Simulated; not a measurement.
# C on a two-dimensional sheet of ZnO of the honeycomb type: a line through a two-coordinate scan

How does the energy of C on a two-dimensional sheet of ZnO of the honeycomb type (2 atoms of substrate and one adsorbate in a 1 × 1 cell) vary with height of C3 above the plane of Zn1, at position of C3 along the first surface vector, from above Zn1 = 0.55 Å?

Program: an electronic-structure code. Level of theory: DFT PBE+D3(BJ), scalar-relativistic, plane waves, PAW. These are calculated values, not measurements.

3 further runs of the same task are left out: 3 set aside as unsound or not needed.

## (1) The structure to begin with

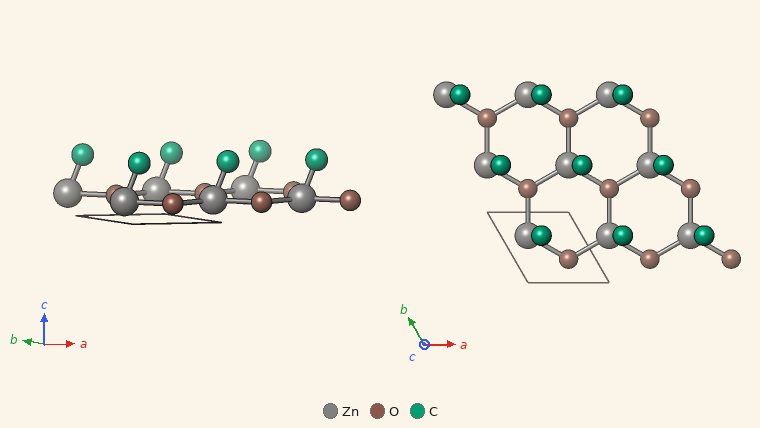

The starting structure, seen from the side (left, normal up) and from above (right) (zinc grey, oxygen brown, carbon teal; 3×3 surface cells (two deep in side views), with atoms on the cell's edges repeated; the outline under the slab is one cell, and the vacuum is left out).

Coordinates:

```
CELL_PARAMETERS angstrom
3.27185 0.00000 0.00000
-1.63593 2.83351 0.00000
0.00000 0.00000 17.00000
ATOMIC_POSITIONS crystal
Zn 0.33333 0.66667 0.23529
O 0.66667 0.33333 0.23529
C 0.50000 0.66667 0.31765
```

This is the geometry of the first run shown, built on a cell relaxed beforehand with the same method.

## (2) What is varied

Atoms count from 1 in the order of the input.

C is moved along a line over the surface and along the normal, above a rigid substrate.

- position of C3 along the first surface vector, from above Zn1: 6 values from 0.00 to 2.73 Å, periodic
- height of C3 above the plane of Zn1: 8 values from 0.67 to 3.73 Å

Nothing else is relaxed. Points are written as (first, second).

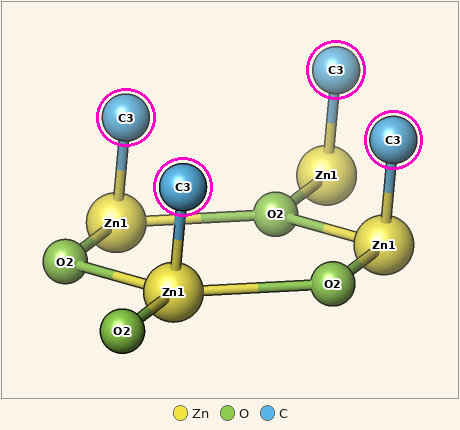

The geometry at (0.55 Å, 1.40 Å). Rings mark the moved atoms.

## (3) The run at (0.55 Å, 1.40 Å)

The cell repeats along c, and a dipole correction in the vacuum removes the field between the copies.

Input file input.yaml:

```yaml
crystal:
  lattice:
    - [3.2718507662, 0.0, 0.0]
    - [-1.6359253831, 2.8335058809, 0.0]
    - [0.0, 0.0, 17.0]
  atoms:
    - { symbol: Zn, position: [0.3333333333, 0.6666666667, 0.2352941176] }
    - { symbol: O, position: [0.6666666667, 0.3333333333, 0.2352941176] }
    - { symbol: C, position: [0.5, 0.6666666667, 0.3176470588], spin: 2.0 }
basis:
  ecutwfc: 420
kpoints:
  mp_grid: { grid: [9, 9, 1] }
hamiltonian:
  xc: pbe
  pseudopotentials: { kind: paw, paw: { folder: soft_1 } }
  dispersion: d3bj
scf:
  occupations: { method: gaussian, width: 0.05 }
output:
  forces: true
  eigenvalues: true
  populations: true
  write_density: true
  write_potential: true
  elf: true
  volumetric_format: npy
magnetization:
  spin_polarized: true
efield:
  axis: 3
  dipole_correction: true
  ramp_width: 0.04
```

On the command line:

```bash
> dft run input.yaml --threads 1 --pin off --max-ram 3072MiB --backend cpu --events-out ev --progress --plain --runs-dir out
```

Output, shortened:

```text
Warning: RAYON_NUM_THREADS=1 ignored (pool sized by the plan → 1); use --threads N
[...]
Pseudopotentials: kind: paw
Pseudopotential: Zn, paw, valence charge 12, recommended cutoff 420 eV (normal), <dir>
Pseudopotential: O, paw, valence charge 6, recommended cutoff 420 eV (normal), <dir>
Pseudopotential: C, paw, valence charge 4, recommended cutoff 420 eV (normal), <dir>
Functional definition: PBE
[...]
Crystal: 3 atoms, lattice volume = 157.604 Å³
Basis set: ecut = 420 eV, 3153 PW (Γ), exchange–correlation on 48×48×240 points (8 copies of the dense FFT grid, shifted against one another)
Bands: 16, of which v1, the nominal top of the filled ones, is band 11 counted from 1 (10 counted from 0)
Symmetry: 1 space group operations
k-points: 41 of 81 (time reversal used)
[...]
Starting moments: Σ|m| = 2 μB on 1 of 3 sites
[...]
WARN: The output density's exchange-correlation potential varies sharply where the density is thin. Do not read a vacuum level from v_tot or v_xc, or from such a field of the output density. On a cell that repeats whose density bears no net charge and no dipole along the vacuum's axis use [...]
Entropy (-TS):   -0.000837 eV (-0.279 meV/atom)
Fermi energy:    -1.666680 eV
Dipole field:    D = -0.170580 V/Å  (p = -0.148571 e·Å, saw-weighted, corrected)
Work function:   Φ+ = 5.7915 eV   Φ− = 2.8917 eV
Levels:          The Fermi level and band energies are counted from a zero that moves with the ramp; work functions are not
[...]
--- Forces (eV/Å), atoms counted from 1 ---
  atom   1  Zn    -6.37287533    -0.02020511   -13.20378610
  atom   2  O     -0.25103555     0.89231732    -1.95528129
  atom   3  C      6.62389115    -0.87211302    15.15904399
[...]
--- Band table (eV; the first three rows and the last of 82) ---
  k-point 0 ↑: bands = ["-22.4099", "-14.8843", "-11.6154", "-11.4599", "-10.5976", "-10.5484", "-9.8364", "-6.0831", "-5.1834", "-4.9484", "-3.4923", "-1.8197", "-1.0906", "0.1013", "1.4362", "2.9475"]
[...]
--- Löwdin populations: 3 sites ---
  site symbol       q [e]    m [muB]
     0     Zn     10.4164     0.0669
     1      O      7.0008     0.1105
     2      C      4.3477     1.5556
  spilling = 0.010685 (of n_electrons = 22.000000)
```

Run time: 41 s. Hardware: 1 thread of Arm Neoverse V2, shared host; peak memory 0.46 GiB.

This gives work function 5.79 eV (top face), 2.89 eV (bottom face); dipole along +c -0.149 e·Å per cell.

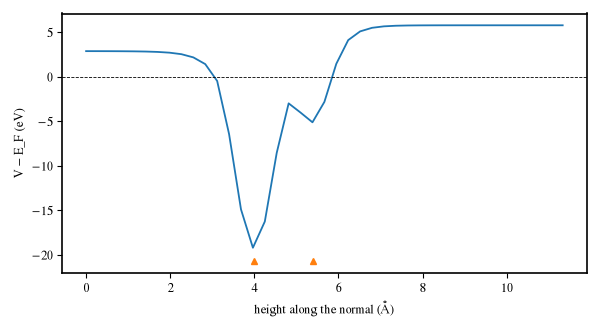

Plane-averaged electrostatic potential energy of an electron across the slab, counted from the Fermi level; triangles mark the atomic planes. The flat parts are the vacuum levels.

Per atom:

```
atom  moment in the atom's sphere (μB)  Löwdin electrons
 Zn1                              0.11             10.42
  O2                              0.10              7.00
  C3                              0.61              4.35
```

The Löwdin counts miss 0.24 of the 22 electrons, which the atomic orbitals do not span, so they are no charges.

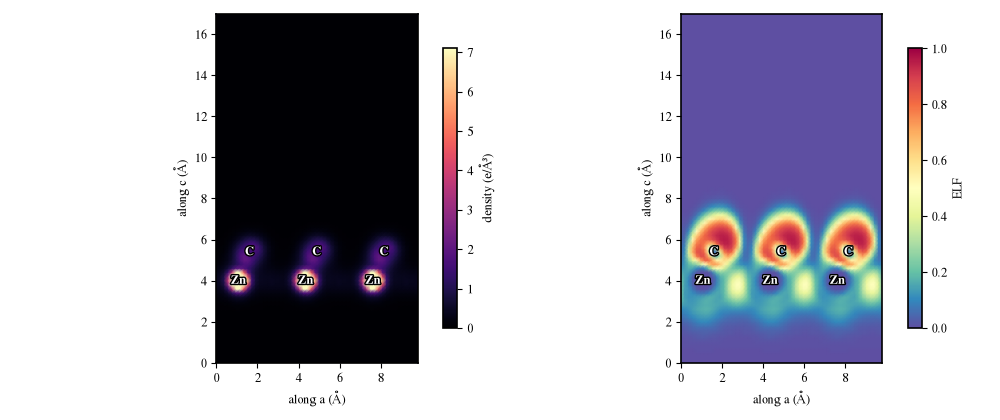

Density (left) and ELF (right) in a lattice plane of the grid's cell (edges 3.27 and 17.00 Å, at 0.667 of the third edge), which holds Zn and C. Only atoms in the plane are labelled; the density scale stops at 7.10 e/Å³. Both are smooth fields of the valence electrons: close to the nuclei they are not physical.

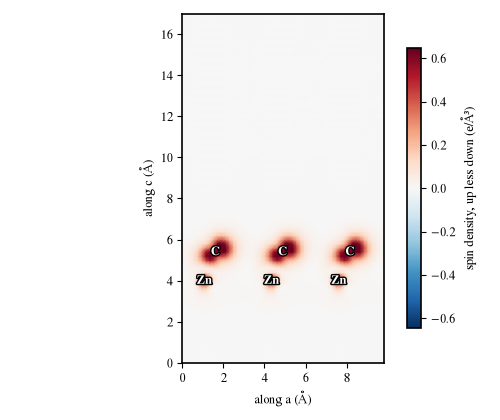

Spin density in a lattice plane of the grid's cell (edges 3.27 and 17.00 Å, at 0.667 of the third edge), which holds Zn and C.

Maxima of ELF outside the ion cores: 0.96 beside C, off the lines to its neighbours, 0.8 Å from C; 0.84 beside O, off the lines to its neighbours, 0.6 Å from O; 0.83 on the O–Zn line, 0.6 Å from O.

## (4) Changing settings: xc rpbe, preconditioner resta, ecutwfc left out

Changes to input.yaml since step 3:

```diff
@@ -9,4 +9,2 @@
     - { symbol: C, position: [0.5, 0.6666666667, 0.3176470588], spin: 2.0 }
-basis:
-  ecutwfc: 420
 kpoints:
@@ -14,3 +12,3 @@
 hamiltonian:
-  xc: pbe
+  xc: rpbe
   pseudopotentials: { kind: paw, paw: { folder: soft_1 } }
@@ -19,2 +17,3 @@
   occupations: { method: gaussian, width: 0.05 }
+  mixing: { preconditioner: resta }
 output:
@@ -22,7 +21,2 @@
   eigenvalues: true
-  populations: true
-  write_density: true
-  write_potential: true
-  elf: true
-  volumetric_format: npy
 magnetization:
```

On the command line:

```bash
> dft run input.yaml --threads 1 --pin off --max-ram 3072MiB --backend cpu --events-out ev --progress --plain --runs-dir out
```

Output:

```text
Warning: RAYON_NUM_THREADS=1 ignored (pool sized by the plan → 1); use --threads N
Engine: dft, aarch64-unknown-linux-gnu
[... 4 set-up lines as earlier in the session ...]
Functional definition: RPBE
  parameter kappa = 0.804
  parameter beta = 0.06672455060314922
  exchange = rpbe_x(kappa = kappa, mu = beta*pi^2/3)
  correlation = pbe_c(beta = beta)
Crystal: 3 atoms, lattice volume = 157.604 Å³
Basis set: ecut = 420 eV, 3153 PW (Γ), exchange–correlation on 48×48×240 points (8 copies of the dense FFT grid, shifted against one another)
Bands: 16, of which v1, the nominal top of the filled ones, is band 11 counted from 1 (10 counted from 0)
[... 1 set-up line as earlier in the session ...]
k-points: 41 of 81 (time reversal used)
Non-local potential: Zn, projectors of the file, l = 0: 2, l = 1: 2, l = 2: 3, l = 3: 1
Non-local potential: O, projectors of the file, l = 0: 2, l = 1: 2, l = 2: 1
Non-local potential: C, projectors of the file, l = 0: 2, l = 1: 2, l = 2: 1
PAW form: soft (Blöchl's): semilocal exchange-correlation on the pseudo side does not see the compensation charge
PAW frozen core: Zn, regenerated for the run's functional, and the local potential with it (the file was generated under x = pbe(κ = 0.804, μ = 0.2195149727645171), c = pbe(β = 0.06672455060314922))
PAW frozen core: O, regenerated for the run's functional, and the local potential with it (the file was generated under x = pbe(κ = 0.804, μ = 0.2195149727645171), c = pbe(β = 0.06672455060314922))
PAW frozen core: C, regenerated for the run's functional, and the local potential with it (the file was generated under x = pbe(κ = 0.804, μ = 0.2195149727645171), c = pbe(β = 0.06672455060314922))
PAW one-centre angular grid: Zn, 590 points (default); XC on 64 Gauss nodes
PAW one-centre angular grid: O, 110 points (default); XC on 64 Gauss nodes
PAW one-centre angular grid: C, 110 points (default); XC on 64 Gauss nodes
Initial density: superposition of atomic densities (neutral atoms: chi_scale 0, normalization atom)
Starting moments: Σ|m| = 2 μB on 1 of 3 sites
Initial wavefunctions: pseudopotential atomic-orbital guess
Functional: x = rpbe, c = pbe(β = 0.06672455060314922)
SCF iter   1: F=—  HF=-4139.546559 eV  |F-HF|=—  |Δ(HF+E_count)|=         —  Δρ=4.59e-2 (↑4.03e-2 ↓4.59e-2)  dr2=1.24e1  dr2_m=2.16e-1  M=1.997 μB ∫|m|=2.020 μB  β_m=0.30  ethr=3.10e-3  p=-0.000 e·Å  D=-1.22e-7 V/Å  ΔV_dip=0.00 eV  dr2_dipole=5.52e-1  V_vac-E_F(+/−)=6.13/6.13 eV  ⟨swp⟩=7.0  Hψ=9675  notcnv=0
efield: sawtooth ramp at fractional position 0.7565 (placed from the atoms, in the widest stretch of the axis that holds none; the zero of the levels goes with the place), width 0.0400; the density the first Hamiltonian is built on has a dipole p = -0.000 e·Å; the dipole correction subtracts the counter field D = -1.22e-7 V/Å, which shifts the + side's vacuum level by +0.00 eV against the − side's; the planar-averaged density in the ramp window peaks in size at 5.9e-6 e/Å³
preconditioner: resta → Resta (q_TF=auto, 1.965 Å⁻¹)  ε∞=2.3, the Penn estimate 2.348092073258973  [insulator: Δε(μ)=0.113 eV  Ē_g=11.949 eV  σ=0.050 eV  W_gap=0.87  ℏωp=13.9 eV  vacuum switching on, ρ_ref=1.0e-2 e/Å³]
spin=Collinear: Resta preconditioning applied to the charge; magnetization (m = ρ↑ − ρ↓) channel mixes plain (no charge-response kernel on spin).
SCF iter   2: F=—  HF=-4137.252691 eV  |F-HF|=—  |Δ(HF+E_count)|=    2.29e0  Δρ=2.03e-2 (↑2.03e-2 ↓1.45e-2)  dr2=9.06e-1  dr2_m=9.02e-2  M=1.844 μB ∫|m|=1.878 μB  β_m=0.30  ethr=3.10e-3  p=-0.138 e·Å  D=-1.58e-1 V/Å  ΔV_dip=2.69 eV  dr2_dipole=1.28e-6  V_vac-E_F(+/−)=6.31/3.62 eV  ⟨swp⟩=4.7  Hψ=4103  notcnv=0  defer=72  κ⁻¹=1.0e0(r=1)
preconditioner: resta → none: no Penn estimate of ε∞ (the spectrum reads as a metal's), so the residual is mixed unfiltered; type scf.mixing.eps_inf to filter at a value of your own  [metal: Δε(μ)=0.016 eV  Ē_g=12.382 eV  σ=0.050 eV  W_gap=0.18  ℏωp=13.9 eV]
SCF iter   3: F=—  HF=-4137.085428 eV  |F-HF|=—  |Δ(HF+E_count)|=   1.67e-1  Δρ=1.08e-2 (↑1.08e-2 ↓9.75e-3)  dr2=2.56e-1  dr2_m=5.26e-2  M=1.830 μB ∫|m|=1.866 μB  β_m=0.30  ethr=3.10e-3  p=-0.138 e·Å  D=-1.59e-1 V/Å  ΔV_dip=2.69 eV  dr2_dipole=1.07e-2  V_vac-E_F(+/−)=5.73/3.03 eV  ⟨swp⟩=2.2  Hψ=3071  notcnv=0  defer=70  κ⁻¹=6.5e-2(r=2)
SCF iter   4: F=—  HF=-4137.103084 eV  |F-HF|=—  |Δ(HF+E_count)|=   1.77e-2  Δρ=8.06e-3 (↑8.06e-3 ↓5.42e-3)  dr2=1.14e-1  dr2_m=3.11e-2  M=1.826 μB ∫|m|=1.850 μB  β_m=0.30  ethr=1.16e-3  p=-0.168 e·Å  D=-1.93e-1 V/Å  ΔV_dip=3.28 eV  dr2_dipole=8.91e-3  V_vac-E_F(+/−)=5.82/2.54 eV  ⟨swp⟩=2.8  Hψ=2102  notcnv=0  defer=64  κ⁻¹=1.5e-2(r=3)
SCF iter   5: F=—  HF=-4137.116512 eV  |F-HF|=—  |Δ(HF+E_count)|=   1.34e-2  Δρ=5.61e-3 (↑5.61e-3 ↓4.59e-3)  dr2=3.31e-2  dr2_m=1.95e-2  M=1.826 μB ∫|m|=1.849 μB  β_m=0.30  ethr=5.19e-4  p=-0.144 e·Å  D=-1.66e-1 V/Å  ΔV_dip=2.81 eV  dr2_dipole=7.73e-4  V_vac-E_F(+/−)=5.65/2.83 eV  ⟨swp⟩=2.6  Hψ=2070  notcnv=0  defer=64  κ⁻¹=1.8e-3(r=4)
SCF iter   6: F=—  HF=-4137.134964 eV  |F-HF|=—  |Δ(HF+E_count)|=   1.85e-2  Δρ=3.40e-3 (↑3.40e-3 ↓2.45e-3)  dr2=3.05e-3  dr2_m=1.13e-2  M=1.825 μB ∫|m|=1.844 μB  β_m=0.30  ethr=1.50e-4  p=-0.148 e·Å  D=-1.70e-1 V/Å  ΔV_dip=2.88 eV  dr2_dipole=5.39e-7  V_vac-E_F(+/−)=5.62/2.74 eV  ⟨swp⟩=2.9  Hψ=2729  notcnv=0  defer=63  κ⁻¹=2.9e-5(r=5)
SCF iter   7: F=—  HF=-4137.143670 eV  |F-HF|=—  |Δ(HF+E_count)|=   8.71e-3  Δρ=2.38e-3 (↑2.38e-3 ↓2.09e-3)  dr2=4.90e-4  dr2_m=7.02e-3  M=1.826 μB ∫|m|=1.842 μB  β_m=0.30  ethr=1.39e-5  p=-0.152 e·Å  D=-1.74e-1 V/Å  ΔV_dip=2.96 eV  dr2_dipole=2.11e-7  V_vac-E_F(+/−)=5.68/2.71 eV  ⟨swp⟩=2.1  Hψ=2497  notcnv=0  defer=63  κ⁻¹=3.0e-6(r=6)
SCF iter   8: F=—  HF=-4137.148798 eV  |F-HF|=—  |Δ(HF+E_count)|=   5.13e-3  Δρ=1.92e-3 (↑1.92e-3 ↓1.68e-3)  dr2=1.98e-4  dr2_m=4.61e-3  M=1.826 μB ∫|m|=1.841 μB  β_m=1.20  ethr=2.23e-6  p=-0.152 e·Å  D=-1.74e-1 V/Å  ΔV_dip=2.96 eV  dr2_dipole=3.10e-9  V_vac-E_F(+/−)=5.66/2.70 eV  ⟨swp⟩=2.3  Hψ=2182  notcnv=0  defer=63
Mixer restart at iter 8: flushing history
spin-set hold released at iteration 8 (site moments contracting): the magnetisation degrees of freedom join the quasi-Newton model from the next iteration; the mixer history was flushed
SCF iter   9: F=—  HF=-4137.156887 eV  |F-HF|=—  |Δ(HF+E_count)|=   8.09e-3  Δρ=5.69e-4 (↑5.69e-4 ↓5.48e-4)  dr2=1.94e-4  dr2_m=3.64e-4  M=1.827 μB ∫|m|=1.836 μB  β_m=1.20  ethr=8.99e-7  p=-0.152 e·Å  D=-1.74e-1 V/Å  ΔV_dip=2.96 eV  dr2_dipole=6.42e-6  V_vac-E_F(+/−)=5.66/2.70 eV  ⟨swp⟩=3.1  Hψ=3237  notcnv=0  defer=63  κ⁻¹=1.0e0(r=1)
density mixer auto → broyden: gapped, with few screened modes (density of states about μ 0.86 of a free-electron gas's, 10 screened modes)
SCF iter  10: F=—  HF=-4137.157773 eV  |F-HF|=—  |Δ(HF+E_count)|=   8.86e-4  Δρ=2.44e-4 (↑2.44e-4 ↓1.95e-4)  dr2=1.37e-4  dr2_m=1.83e-5  M=1.827 μB ∫|m|=1.834 μB  β_m=1.20  ethr=8.84e-7  p=-0.153 e·Å  D=-1.75e-1 V/Å  ΔV_dip=2.98 eV  dr2_dipole=6.36e-6  V_vac-E_F(+/−)=5.66/2.68 eV  ⟨swp⟩=2.1  Hψ=2259  notcnv=0  defer=62  κ⁻¹=1.1e-1(r=2)
SCF iter  11: F=—  HF=-4137.158058 eV  |F-HF|=—  |Δ(HF+E_count)|=   2.85e-4  Δρ=1.41e-4 (↑1.36e-4 ↓1.41e-4)  dr2=7.80e-5  dr2_m=4.86e-6  M=1.827 μB ∫|m|=1.833 μB  β_m=1.20  ethr=6.22e-7  p=-0.152 e·Å  D=-1.74e-1 V/Å  ΔV_dip=2.97 eV  dr2_dipole=8.83e-6  V_vac-E_F(+/−)=5.66/2.69 eV  ⟨swp⟩=2.5  Hψ=1882  notcnv=0  defer=62  κ⁻¹=3.8e-2(r=3)
SCF iter  12: F=—  HF=-4137.158228 eV  |F-HF|=—  |Δ(HF+E_count)|=   1.70e-4  Δρ=8.10e-5 (↑7.46e-5 ↓8.10e-5)  dr2=1.28e-5  dr2_m=7.30e-7  M=1.827 μB ∫|m|=1.833 μB  β_m=1.20  ethr=3.55e-7  p=-0.153 e·Å  D=-1.75e-1 V/Å  ΔV_dip=2.98 eV  dr2_dipole=6.10e-8  V_vac-E_F(+/−)=5.66/2.68 eV  ⟨swp⟩=2.7  Hψ=2101  notcnv=0  defer=62  κ⁻¹=3.6e-3(r=4)
SCF iter  13: F=—  HF=-4137.158383 eV  |F-HF|=—  |Δ(HF+E_count)|=   1.54e-4  Δρ=2.92e-5 (↑2.71e-5 ↓2.92e-5)  dr2=1.76e-6  dr2_m=1.52e-7  M=1.827 μB ∫|m|=1.833 μB  β_m=1.20  ethr=5.82e-8  p=-0.153 e·Å  D=-1.75e-1 V/Å  ΔV_dip=2.98 eV  dr2_dipole=1.67e-9  V_vac-E_F(+/−)=5.66/2.68 eV  ⟨swp⟩=2.0  Hψ=2180  notcnv=0  defer=62  κ⁻¹=4.1e-4(r=5)
SCF iter  14: F=—  HF=-4137.158413 eV  |F-HF|=—  |Δ(HF+E_count)|=   3.03e-5  Δρ=1.30e-5 (↑1.30e-5 ↓1.14e-5)  dr2=3.43e-7  dr2_m=4.87e-8  M=1.827 μB ∫|m|=1.833 μB  β_m=1.20  ethr=8.01e-9  p=-0.153 e·Å  D=-1.75e-1 V/Å  ΔV_dip=2.98 eV  dr2_dipole=4.30e-11  V_vac-E_F(+/−)=5.66/2.68 eV  ⟨swp⟩=2.9  Hψ=2334  notcnv=0  defer=62  κ⁻¹=9.9e-5(r=6)
SCF iter  15: F=—  HF=-4137.158420 eV  |F-HF|=—  |Δ(HF+E_count)|=   6.79e-6  Δρ=3.71e-6 (↑3.71e-6 ↓3.59e-6)  dr2=3.22e-8  dr2_m=3.86e-9  M=1.827 μB ∫|m|=1.833 μB  β_m=1.20  ethr=4.55e-10  p=-0.153 e·Å  D=-1.75e-1 V/Å  ΔV_dip=2.98 eV  dr2_dipole=7.54e-10  V_vac-E_F(+/−)=5.66/2.68 eV  ⟨swp⟩=12.3  Hψ=9512  notcnv=0  κ⁻¹=1.5e-5(r=7)
SCF iter  16: F=—  HF=-4137.158420 eV  |F-HF|=—  |Δ(HF+E_count)|=   5.18e-7  Δρ=2.28e-6 (↑1.76e-6 ↓2.28e-6)  dr2=8.45e-9  dr2_m=1.18e-9  M=1.827 μB ∫|m|=1.833 μB  β_m=1.20  ethr=1.46e-10  p=-0.153 e·Å  D=-1.75e-1 V/Å  ΔV_dip=2.98 eV  dr2_dipole=2.18e-11  V_vac-E_F(+/−)=5.66/2.68 eV  ⟨swp⟩=6.0  Hψ=5313  notcnv=0  κ⁻¹=2.0e-6(r=8)
SCF iter  17: F=-4137.158421 eV  HF=-4137.158420 eV  |F-HF|=4.82e-8  |Δ(HF+E_count)|=   2.21e-7  Δρ=7.20e-7 (↑6.77e-7 ↓7.20e-7)  dr2=8.36e-10  dr2_m=2.35e-10  M=1.827 μB ∫|m|=1.833 μB  ethr=3.84e-11  p=-0.153 e·Å  D=-1.75e-1 V/Å  ΔV_dip=2.98 eV  dr2_dipole=1.78e-11  V_vac-E_F(+/−)=5.66/2.68 eV  ⟨swp⟩=5.4  Hψ=5612  notcnv=0
SCF 1 converged in 17 iterations: F = -4137.158421 eV  dr2 = 8.36e-10
this state was not tested for a lower state beside it, because the mixer in use, unlike msr1, does not test its closes by its own steps (another_mixer; see scf.mixing.algorithm and scf.lower_state_search)
SCF converged after 17 iterations
Magnetization: 1.8270 μB (11.9135 up, 10.0865 down)
Absolute magnetization: 1.8332 μB (∫|ρ↑−ρ↓|, with the PAW one-centre terms)
Spin contamination: 0.0171 ħ² per cell (⟨S²⟩ above its minimum at these occupations)
Per-site moments (μB) at R_I (Å): [(0.10791035391717749, 0.6197613548143941), (0.10142460255834099, 0.7792141171695787), (0.6241335482564925, 0.6197613548143941)]
Free energy (F): -4137.158421 eV
Harris-Foulkes:  -4137.158420 eV  (|F-HF|=4.82e-8)
Internal energy: -4137.157732 eV  (E = F + TS)
E sigma→0 (E₀):  -4137.158076 eV
Entropy (-TS):   -0.000688 eV (-0.229 meV/atom)
Fermi energy:    -1.494653 eV
Dipole field:    D = -0.175356 V/Å  (p = -0.152731 e·Å, saw-weighted, corrected)
Work function:   Φ+ = 5.6570 eV   Φ− = 2.6759 eV
Levels:          The Fermi level and band energies are counted from a zero that moves with the ramp; work functions are not
--- Per-component energies (eV) ---
  E_band       = -217.056989
  E_kinetic    = 401.174728
  E_local      = -12318.927036  (includes V_loc(G=0)·N_el)
  E_nonlocal   = 899.082081
  E_hartree    = 5734.080928
  E_xc         = -196.908232
  E_vxc        = -198.977896  (∫ρ·V_xc dr)
  E_paw        = -2166.065077  (= ΣΔE_a)
  E_vpaw       = -465.880249  (= ΣTr[D̂ρ^β])
  E_aug_tail   = 0.000503  (compensation charges beyond the density's cutoff)
  E_efield     = 0.013391  (sawtooth field / dipole correction)
  E_vefield    = -1.691711  (∫n·V_field dr)
  E_ewald      = 3512.054364
  E_disp       = -1.553673  (pairwise vdW)
  E_core_change = -0.109710  (= ΣΔE_core)
  E_smearing   = -0.000688  (= −TS)
  E_closure    = 0.000000  (closes the sum)
  Σ components = -4137.158421   (vs F -4137.158421, Δ=0.00e0)
--- Forces (eV/Å), atoms counted from 1 ---
  atom   1  Zn    -6.52623429    -0.03753637   -13.38689847
  atom   2  O     -0.18968741     0.85351566    -2.11162363
  atom   3  C      6.71591890    -0.81595615    15.49849265
  max |Σ_I F_I| component: 2.95e-5 eV/Å
--- Band table (eV; the first three rows and the last of 82) ---
  k-point 0 ↑: bands = ["-22.3332", "-14.7763", "-11.4390", "-11.2869", "-10.4296", "-10.3777", "-9.6903", "-5.9276", "-5.0135", "-4.7852", "-3.3226", "-1.7223", "-0.9460", "0.2139", "1.3940", "2.9122"]
  k-point 1 ↑: bands = ["-22.2670", "-14.7636", "-11.4298", "-11.2756", "-10.4820", "-10.4003", "-9.5556", "-6.0989", "-5.2788", "-5.0185", "-2.8482", "-1.8905", "-1.0332", "0.3381", "1.6183", "3.1514"]
  k-point 2 ↑: bands = ["-22.0944", "-14.7339", "-11.4453", "-11.2060", "-10.5523", "-10.3962", "-9.3239", "-6.7490", "-5.6237", "-5.2697", "-2.5157", "-2.1023", "-0.9291", "0.6654", "2.2374", "3.8350"]
  k-point 40 ↓: bands = ["-21.6069", "-13.5230", "-11.0225", "-10.6380", "-10.3201", "-10.0476", "-8.9727", "-7.1107", "-6.4366", "-4.6323", "-1.1316", "-0.4526", "0.6832", "2.0600", "4.1777", "5.4382"]
```

Wall time 29 s (1 thread of Arm Neoverse V2, shared host); peak memory 0.46 GiB.

```
    run     ending   energy change  gap (eV)  abs. moment (μB)  force (eV/Å)  cycles  time
 step 3  converged               -      0.00              1.78         16.57      17  41 s
variant  converged  not comparable      0.00              1.83         16.91      17  29 s
```

After a change of functional the difference of the totals has no physical meaning; the largest force goes from 16.57 to 16.91 eV/Å.

(Part 1 of 4 ends here.)
